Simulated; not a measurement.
# Phonon sideband, S = 42.1

A model of a colour centre with displaced harmonic modes; the modes are chosen for illustration and stand for no material. The left panel shows one vibration and how strongly an electronic transition excites it, the right one the spectrum that follows at 0 K. The transition without any vibration lies at 4.958 eV (dashed).

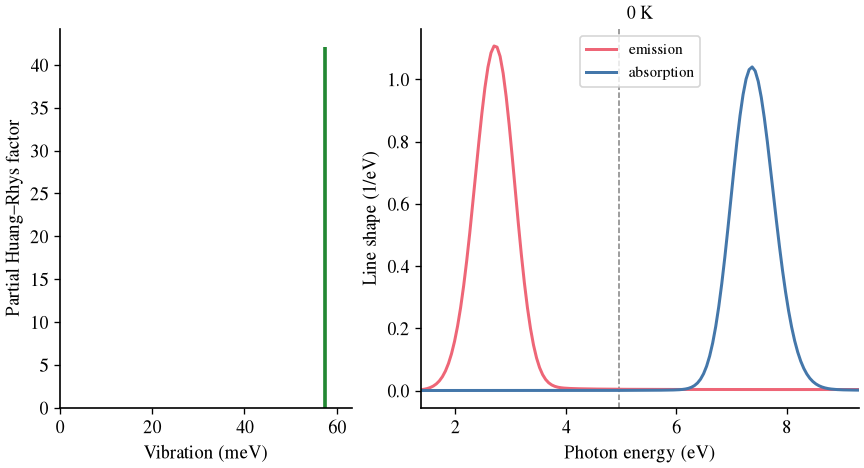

The Huang–Rhys factor is 42.10, the mean number of quanta that the transition leaves behind at low temperature, and the relaxation energy 2.42 eV. At absolute zero the zero-phonon line has a share exp(−42.10) = 5.2 × 10⁻¹⁹ of the line shape, before the factor of the photon energy that emission and absorption add, so the spectrum is all sideband. Emission peaks at 2.700 eV and absorption at 7.375 eV, on either side of the zero-phonon line.

Unless a measurement is named, the values are calculated.

The run (sum-sidebands (post-processing)) took 0.58 s on 1 thread of Intel Xeon 6975P-C (Granite Rapids), shared host.
